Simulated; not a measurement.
# How the conductance of Rh/BeO/Rh changes with thickness, part 4 of 6

How fast does the current through Rh/BeO/Rh fall with each added layer? Both electrodes are Rh fcc(111); the barrier is BeO wurtzite(0001) (whole bilayers). In the first transport cell, after relaxation, the nearest pair of electrode and barrier is Rh–O at 2.14 Å, along the normal, at the lower face and Rh–Be at 2.49 Å, along the normal, at the upper one. All share a net of side 2.709 Å, which strains the lower electrode by +0.0 % and the barrier by +0.0 %, against typed lattice constants near PBE's. The first steps treat the bulk electrodes alone.

PBE DFT, plane waves, PAW files (the session's first sound run).

So far, transmission at the Fermi level (a spin, zone mean): step 4 (T(E) of the junction) 1.1e-4. Also channels of the lower lead: step 4 1.74.

### Step 5. Conductance on a fine mesh, atomic planes in the barrier 4, gap between the electrodes 7.31 Å

Level of this step: PBE DFT, plane waves, PAW files; ballistic transmission by layer matching between semi-infinite leads.

System of this step: Rh/BeO/Rh. The cell holds 20 atoms: 16 Rh, 2 O and 2 Be. Its edges and angles: a = 2.709 Å, b = 2.709 Å, c = 52.241 Å, α = 90.0°, β = 90.0°, γ = 120.0°. Regions: left electrode, 8 atoms (8 Rh); barrier, 4 atoms (2 O and 2 Be); right electrode, 8 atoms (8 Rh). Vacuum lies along c.

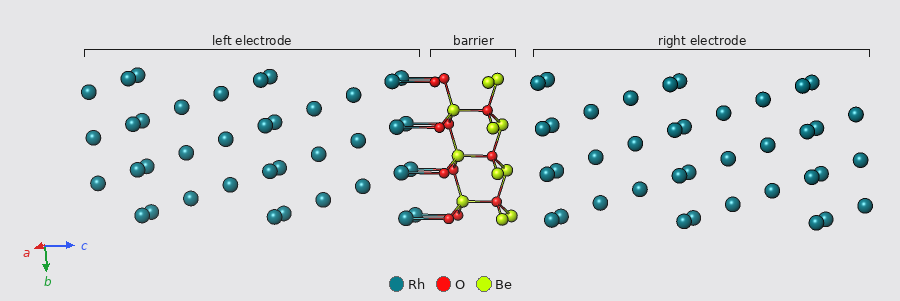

The cell of this step (rhodium blue, oxygen red, beryllium green). Bonds to atoms that aren't drawn are left out. 1×3×1 cells are drawn. Some periodic images of atoms are drawn too.

The conductance needs T(E) within ten thermal energies of the Fermi level, on steps under 1.5 kT, and a finer mesh (36×36), since the current can rest on few wavevectors.

Input file input.yaml:

```yaml
crystal:
  lattice:
    - [2.709, 0.0, 0.0]
    - [-1.3545, 2.3460628189, 0.0]
    - [0.0, 0.0, 52.2406328234]
  atoms:
    - { symbol: Rh, position: [0.66666667, 0.33333333, 0.133995314] }
    - { symbol: Rh, position: [0.0, 0.0, 0.1763555218] }
    - { symbol: Rh, position: [0.33333333, 0.66666667, 0.2187157295] }
    - { symbol: Rh, position: [0.66666667, 0.33333333, 0.2610759373] }
    - { symbol: Rh, position: [0.0, 0.0, 0.303436145] }
    - { symbol: Rh, position: [0.33333333, 0.66666667, 0.3457963528] }
    - { symbol: Rh, position: [0.66666667, 0.33333333, 0.3881565605] }
    - { symbol: Rh, position: [0.0, 0.0, 0.4296343571] }
    - { symbol: O, position: [0.0, 0.0, 0.4706627403] }
    - { symbol: Be, position: [0.33333333, 0.66666667, 0.4795905251] }
    - { symbol: O, position: [0.33333333, 0.66666667, 0.5122940115] }
    - { symbol: Be, position: [0.0, 0.0, 0.5219836559] }
    - { symbol: Rh, position: [0.0, 0.0, 0.5696065288] }
    - { symbol: Rh, position: [0.33333333, 0.66666667, 0.6118434395] }
    - { symbol: Rh, position: [0.66666667, 0.33333333, 0.6542036472] }
    - { symbol: Rh, position: [0.0, 0.0, 0.696563855] }
    - { symbol: Rh, position: [0.33333333, 0.66666667, 0.7389240627] }
    - { symbol: Rh, position: [0.66666667, 0.33333333, 0.7812842705] }
    - { symbol: Rh, position: [0.0, 0.0, 0.8236444782] }
    - { symbol: Rh, position: [0.33333333, 0.66666667, 0.866004686] }
kpoints:
  mp_grid: { grid: [12, 12, 1] }
scf:
  occupations: { method: fermi_dirac, width: 0.1 }
  max_iter: 150
hamiltonian:
  xc: pbe
output:
  transmission:
    kmesh: [36, 36]
    e_range: [-0.26, 0.27]
    de: 0.0375
    leads: [[3, 4], [16, 17]]
```

Command:

```bash
dft run input.yaml --threads 4 --pin off --max-ram 10240MiB --backend cpu --events-out ev --progress --plain --runs-dir out
```

Numbers of over 12 decimals in the logs are rounded to 6 here.

Log:

```text
[...]
Crystal: 20 atoms, lattice volume = 332.015 Å³
Basis set: ecut = 420 eV, 6577 PW (Γ)
Bands: 173, of which v1, the nominal top of the filled ones, is band 144 counted from 1 (143 counted from 0)
Symmetry: 6 space group operations
[...]
k-points: 19 of 144 (time reversal used)
[...]
SCF iter   1: F=—  HF=-103771.202565 eV  |F-HF|=—  |Δ(HF+E_count)|=         —  Δρ=6.49e-2  dr2=1.67e3  ethr=1.77e-3  ⟨swp⟩=6.9  Hψ=13177  notcnv=0  defer=96
[...]
SCF iter  10: F=-103769.344544 eV  HF=-103769.344544 eV  |F-HF|=1.20e-8  |Δ(HF+E_count)|=  2.91e-10  Δρ=1.01e-6  dr2=1.33e-8  ethr=3.47e-11  ⟨swp⟩=11.3  Hψ=9172  notcnv=0
SCF 1 converged in 10 iterations: F = -103769.344544 eV  dr2 = 1.33e-8
[...]
transmission: 560 of 5588 steps passed
transmission: 1118 of 5588 steps passed
[...]
transmission: 5588 of 5588 steps passed
SCF converged after 10 iterations
Free energy (F): -103769.344544 eV
[...]
Internal energy: -103768.561350 eV  (E = F + TS)
E sigma→0 (E₀):  -103768.952947 eV
Entropy (-TS):   -0.783194 eV (-39.160 meV/atom)
Fermi energy:    14.232656 eV
[...]
--- Band table (eV; the first three rows and the last of 19) ---
  k-point 0: bands = [... 140 lower, 13.2708, 13.2708, 13.3232, 13.3232, 13.4672, 13.4672, 13.5274, 13.5274, ... 25 higher]
  k-point 1: bands = [... 140 lower, 13.1932, 13.1979, 13.3565, 13.3595, 13.3912, 13.3928, 13.4580, 13.5222, ... 25 higher]
  k-point 2: bands = [... 140 lower, 12.9095, 13.0649, 13.0698, 13.1100, 13.1986, 13.3573, 13.4011, 13.4567, ... 25 higher]
  k-point 18: bands = [... 140 lower, 14.3382, 14.3396, 14.3591, 14.3679, 14.4099, 14.5615, 14.5678, 14.5700, ... 25 higher]
--- Transmission ---
  basis      : 55 plane waves across, 44 finite elements along
  points     : 127, standing for a mesh of 36 x 36
  filling    : by the input's occupations and mesh, since the crystals that have channels conduct as metals do. If one of these is a semiconductor, that mesh has misplaced its level
[...]
filled         : 12.3 meV under the level at which it is neutral
    channels       : 1.768519e0 a spin
    conductance    : 2.1514e15 S/m² at 300 K; may be off by some 0.0 % by where its bands' edges are placed, 2.6 % from the k-mesh, 0.1 % from the distance to neutral
    slowest decay  : 0.1152 /Å at (0.4167, 0.1667)
[...]
filled         : 13.7 meV under the level at which it is neutral
    channels       : 1.768519e0 a spin
[...]
slowest decay  : 0.1145 /Å at (0.4167, 0.1667)
  junction   : crystal 0 to crystal 1, 14.05 to 35.98 Å
    transmission   : 1.865942e-2 a spin
    conductance    : 2.0210e13 S/m² at 300 K (2.1496e13 on every other point, 2.0066e13 on every other energy)
    error estimate : 0.7 % from the energy spacing and 3.6 % from band edges of the leads and from resonances (wavevectors taken as independent; lower de), 16.4 % from the k-mesh, 46.4 % from the steps of its leads' Hamiltonians or their offsets (lay more layers), 0.3 % from the distance to neutral
    resistance     : 4.9017e-2 Ω µm² beyond half of each lead's own
```

The job ended after 2.5 min (4 threads of Arm Neoverse V1, shared host; peak memory 1.7 GiB).

Numbers from this step:

- free energy: -103769.3445 eV
- Fermi energy: 14.23 eV
- transmission at the Fermi level (a spin, zone mean): 0.01866
- channels of the lower lead: 1.769
- channels of the upper lead: 1.769
- ballistic conductance of the lower lead: 2.15e15 S/m²
- potential step in the upper lead: 6.5 meV
- ballistic conductance of the upper lead: 2.15e15 S/m²
- junction conductance: 2.02e13 S/m²
- error estimates by source, in the log's order: 0.7, 3.6, 16.4, 46.4, 0.3 %
- resistance-area product beyond the leads: 0.04902 Ω um²

One spin. The transmission, zone mean by energy, zero at the Fermi level:

| energy (eV) | transmission, zone mean |
| --- | --- |
| -0.260 | 0.0215 |
| -0.223 | 0.0163 |
| -0.185 | 0.0160 |
| -0.147 | 0.0169 |
| -0.110 | 0.0138 |
| -0.072 | 0.0135 |
| -0.035 | 0.0206 |
| 0.003 | 0.0187 |
| 0.040 | 0.0160 |
| 0.077 | 0.0141 |
| 0.115 | 0.0133 |
| 0.152 | 0.0128 |
| 0.190 | 0.0169 |
| 0.228 | 0.0124 |
| 0.265 | 0.0121 |

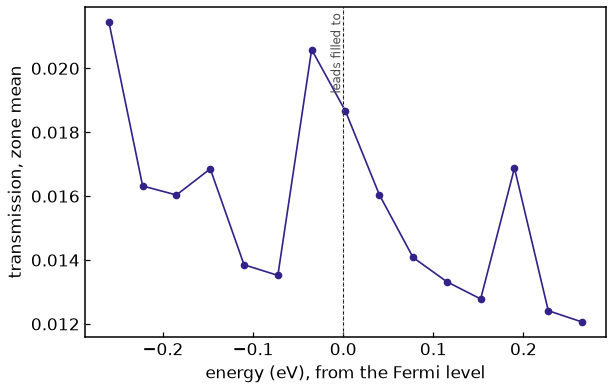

Transmission, zone mean against energy.

One spin. Table of open channels, zone mean by energy, zero at the Fermi level:

| energy (eV) | lower lead | upper lead |
| --- | --- | --- |
| -0.260 | 1.72 | 1.72 |
| -0.223 | 1.71 | 1.71 |
| -0.185 | 1.70 | 1.70 |
| -0.147 | 1.73 | 1.73 |
| -0.110 | 1.74 | 1.73 |
| -0.072 | 1.81 | 1.81 |
| -0.035 | 1.75 | 1.75 |
| 0.003 | 1.77 | 1.77 |
| 0.040 | 1.77 | 1.77 |
| 0.077 | 1.78 | 1.79 |
| 0.115 | 1.88 | 1.86 |
| 0.152 | 1.91 | 1.91 |
| 0.190 | 1.91 | 1.91 |
| 0.228 | 1.92 | 1.92 |
| 0.265 | 1.94 | 1.94 |

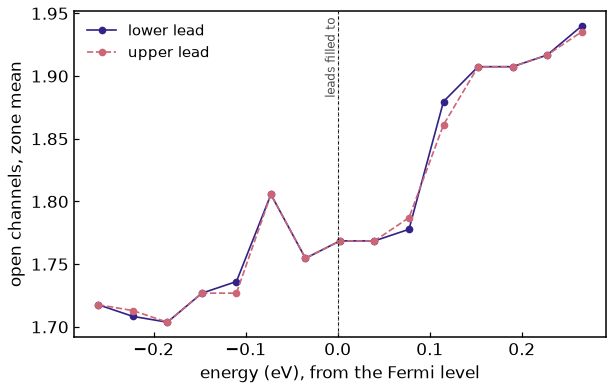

Open channels, zone mean against energy.

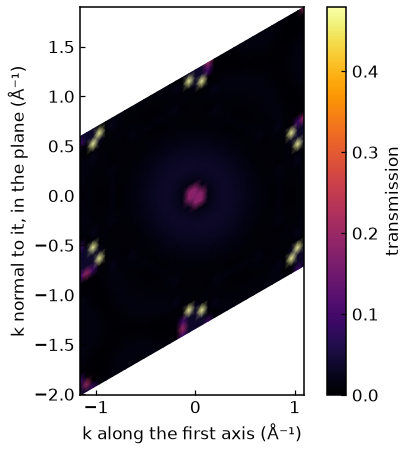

Transmission over k1 and k2. At 0.0025 eV from the Fermi level.

G = 2.0e13 S/m² (1/G = 0.0495 Ω µm²). The largest error estimate is 46 %, from the leads' potential steps. In the worse lead the potential repeats within 14 meV, which the program lets pass, though it still puts 46 % of error on the junction's conductance through them. By hand, Landauer's formula with T at one energy: G = (e²/h) ΣT / A = 3.874e-5 S × 0.0373 / 6.355 Å² = 2.3e13 S/m², with T summed over both spins. The printed value averages T over the Fermi window and is 0.89 times this.

### Step 6. Conductance on a fine mesh, 24 atoms

System of this step: Rh/BeO/Rh. The cell holds 24 atoms: 16 Rh, 4 O and 4 Be. Its edges and angles: a = 2.709 Å, b = 2.709 Å, c = 56.651 Å, α = 90.0°, β = 90.0°, γ = 120.0°. Regions: left electrode, 8 atoms (8 Rh); barrier, 8 atoms (4 O and 4 Be); right electrode, 8 atoms (8 Rh). Vacuum lies along c.

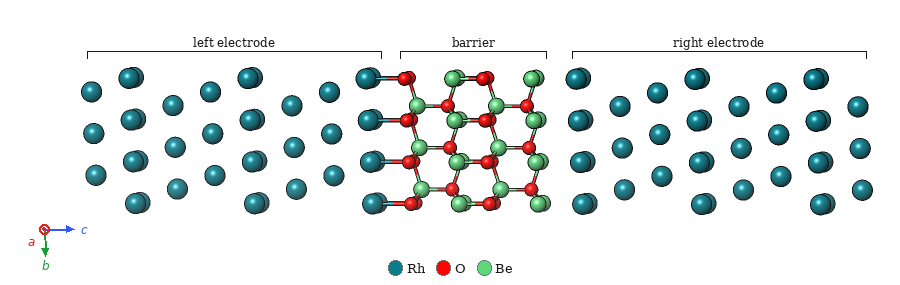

The cell of this step (rhodium blue, oxygen red, beryllium green). Bonds to atoms that aren't drawn are left out. 1×3×1 cells are drawn. Some periodic images of atoms are drawn too.

Barrier layers are added or taken out in the middle, and the relaxed faces stay.

Input file input.yaml:

```yaml
crystal:
  lattice:
    - [2.709, 0.0, 0.0]
    - [-1.3545, 2.3460628189, 0.0]
    - [0.0, 0.0, 56.6513745088]
  atoms:
    - { symbol: Rh, position: [0.66666667, 0.33333333, 0.1235627566] }
    - { symbol: Rh, position: [0.0, 0.0, 0.162624899] }
    - { symbol: Rh, position: [0.33333333, 0.66666667, 0.2016870414] }
    - { symbol: Rh, position: [0.66666667, 0.33333333, 0.2407491839] }
    - { symbol: Rh, position: [0.0, 0.0, 0.2798113263] }
    - { symbol: Rh, position: [0.33333333, 0.66666667, 0.3188734687] }
    - { symbol: Rh, position: [0.66666667, 0.33333333, 0.3579356111] }
    - { symbol: Rh, position: [0.0, 0.0, 0.3961840448] }
    - { symbol: O, position: [0.0, 0.0, 0.4340180554] }
    - { symbol: Be, position: [0.33333333, 0.66666667, 0.442250744] }
    - { symbol: O, position: [0.33333333, 0.66666667, 0.4724080146] }
    - { symbol: Be, position: [0.0, 0.0, 0.481379154] }
    - { symbol: O, position: [0.0, 0.0, 0.5112725932] }
    - { symbol: Be, position: [0.33333333, 0.66666667, 0.52025165] }
    - { symbol: O, position: [0.33333333, 0.66666667, 0.5502656433] }
    - { symbol: Be, position: [0.0, 0.0, 0.5592008749] }
    - { symbol: Rh, position: [0.0, 0.0, 0.6031159439] }
    - { symbol: Rh, position: [0.33333333, 0.66666667, 0.6420643889] }
    - { symbol: Rh, position: [0.66666667, 0.33333333, 0.6811265313] }
    - { symbol: Rh, position: [0.0, 0.0, 0.7201886737] }
    - { symbol: Rh, position: [0.33333333, 0.66666667, 0.7592508161] }
    - { symbol: Rh, position: [0.66666667, 0.33333333, 0.7983129586] }
    - { symbol: Rh, position: [0.0, 0.0, 0.837375101] }
    - { symbol: Rh, position: [0.33333333, 0.66666667, 0.8764372434] }
kpoints:
  mp_grid: { grid: [12, 12, 1] }
scf:
  occupations: { method: fermi_dirac, width: 0.1 }
  max_iter: 150
hamiltonian:
  xc: pbe
output:
  transmission:
    kmesh: [36, 36]
    e_range: [-0.26, 0.27]
    de: 0.0375
    leads: [[3, 4], [20, 21]]
```

Log:

```text
[...]
Crystal: 24 atoms, lattice volume = 360.047 Å³
Basis set: ecut = 420 eV, 7107 PW (Γ)
Bands: 183, of which v1, the nominal top of the filled ones, is band 152 counted from 1 (151 counted from 0)
Symmetry: 6 space group operations
[...]
k-points: 19 of 144 (time reversal used)
[...]
SCF iter   1: F=—  HF=-105098.269968 eV  |F-HF|=—  |Δ(HF+E_count)|=         —  Δρ=7.27e-2  dr2=2.81e3  ethr=1.77e-3  ⟨swp⟩=7.1  Hψ=14314  notcnv=0  defer=88
[...]
SCF iter  10: F=-105095.727553 eV  HF=-105095.727553 eV  |F-HF|=3.83e-8  |Δ(HF+E_count)|=   3.87e-8  Δρ=1.93e-6  dr2=4.56e-8  ethr=3.29e-11  ⟨swp⟩=12.2  Hψ=11458  notcnv=0
SCF 1 converged in 10 iterations: F = -105095.727553 eV  dr2 = 4.56e-8
[...]
transmission: 635 of 6350 steps passed
transmission: 1270 of 6350 steps passed
[...]
transmission: 6350 of 6350 steps passed
SCF converged after 10 iterations
Free energy (F): -105095.727553 eV
[...]
Internal energy: -105094.944527 eV  (E = F + TS)
E sigma→0 (E₀):  -105095.336040 eV
Entropy (-TS):   -0.783025 eV (-32.626 meV/atom)
Fermi energy:    13.787345 eV
[...]
--- Band table (eV; the first three rows and the last of 19) ---
  k-point 0: bands = [... 148 lower, 12.8262, 12.8262, 12.8780, 12.8780, 13.0233, 13.0233, 13.0819, 13.0819, ... 27 higher]
  k-point 1: bands = [... 148 lower, 12.7470, 12.7526, 12.9119, 12.9191, 12.9390, 12.9475, 12.9938, 13.0780, ... 27 higher]
  k-point 2: bands = [... 148 lower, 12.4566, 12.6208, 12.6264, 12.6645, 12.7487, 12.9130, 12.9555, 13.0140, ... 27 higher]
  k-point 18: bands = [... 148 lower, 13.8930, 13.8948, 13.9134, 13.9228, 13.9645, 14.1173, 14.1226, 14.1252, ... 27 higher]
--- Transmission ---
  basis      : 55 plane waves across, 50 finite elements along
  points     : 127, standing for a mesh of 36 x 36
[...]
filled         : 12.3 meV under the level at which it is neutral
    channels       : 1.768519e0 a spin
[...]
slowest decay  : 0.1152 /Å at (0.4167, 0.1667)
[...]
filled         : 13.6 meV under the level at which it is neutral
    channels       : 1.768519e0 a spin
[...]
slowest decay  : 0.1146 /Å at (0.4167, 0.1667)
  junction   : crystal 0 to crystal 1, 14.05 to 40.39 Å
    transmission   : 1.225278e-4 a spin
[...]
resistance     : 7.0529e0 Ω µm² beyond half of each lead's own
```

The job ended after 2.7 min (4 threads; peak memory 1.9 GiB; 9.7 min of CPU time).

Numbers from this step:

```yaml
free_energy: -105095.7276 eV
fermi_energy: 13.79 eV
transmission_at_the_fermi_level_a_spin_zone_mean: 1.23e-4
potential_step_in_the_upper_lead: 6.3 meV
junction_conductance: 1.42e11 S/m²
error_estimates_by_source_in_the_log_s_order: 0.4, 92.5, 18.9, 83, 0.1 %
resistance_area_product_beyond_the_leads: 7.053 Ω um²
```

One spin. Table of transmission, zone mean by energy, zero at the Fermi level:

| energy (eV) | transmission, zone mean |
| --- | --- |
| -0.260 | 1.7e-4 |
| -0.223 | 1.3e-4 |
| -0.185 | 1.2e-4 |
| -0.147 | 1.3e-4 |
| -0.110 | 1.1e-4 |
| -0.072 | 1.0e-4 |
| -0.035 | 1.3e-4 |
| 0.003 | 1.2e-4 |
| 0.040 | 1.1e-4 |
| 0.077 | 1.1e-4 |
| 0.115 | 9.5e-5 |
| 0.152 | 8.1e-5 |
| 0.190 | 1.0e-4 |
| 0.228 | 8.2e-5 |
| 0.265 | 8.0e-5 |

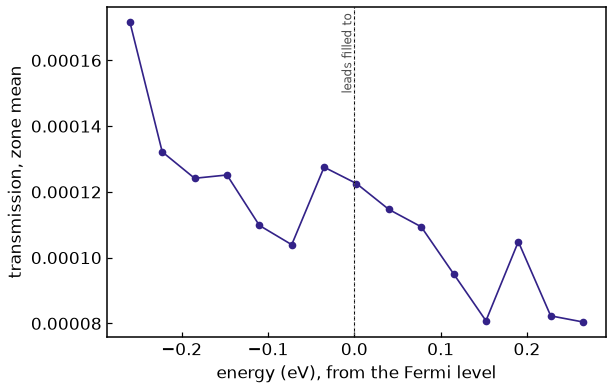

Transmission, zone mean against energy.

One spin. The open channels, zone mean by energy, zero at the Fermi level:

| energy (eV) | lower lead | upper lead |
| --- | --- | --- |
| -0.260 | 1.72 | 1.72 |
| -0.223 | 1.71 | 1.71 |
| -0.185 | 1.70 | 1.69 |
| -0.147 | 1.73 | 1.73 |
| -0.110 | 1.74 | 1.73 |
| -0.072 | 1.81 | 1.81 |
| -0.035 | 1.75 | 1.75 |
| 0.003 | 1.77 | 1.77 |
| 0.040 | 1.77 | 1.77 |
| 0.077 | 1.78 | 1.79 |
| 0.115 | 1.88 | 1.86 |
| 0.152 | 1.91 | 1.91 |
| 0.190 | 1.91 | 1.91 |
| 0.228 | 1.92 | 1.92 |
| 0.265 | 1.94 | 1.94 |

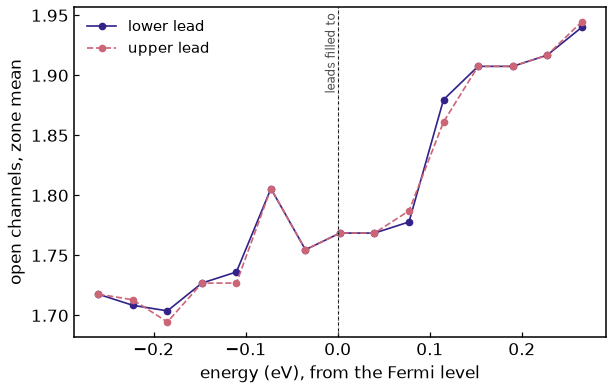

Open channels, zone mean against energy.

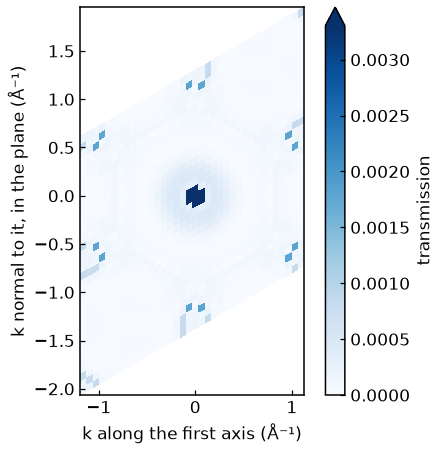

Transmission over k1 and k2. At 0.0025 eV from the Fermi level.

G = 1.4e11 S/m² (1/G = 7.05 Ω µm²), 0.0070 times the step before of this kind. Apart from band edges and resonances, the largest error estimate is 83 %, from the leads' potential steps. For edges and narrow resonances that could lie between the energies solved the program puts 92 %, while dropping every other energy moves G by 0.4 %. In the worse lead the potential repeats within 14 meV, which the program lets pass, though it still puts 83 % of error on the junction's conductance through them.

[end of part 4 of 6]

[Logs are printed without paths, hosts, clocks, repeated set-up lines and the standing remarks that a program may print on its own settings, such as how far it seeks lower states.]

[Hosts, paths, dates, database ids (printed as entryN), source tags and the programs' standing remarks are cut or masked in the printed files.]
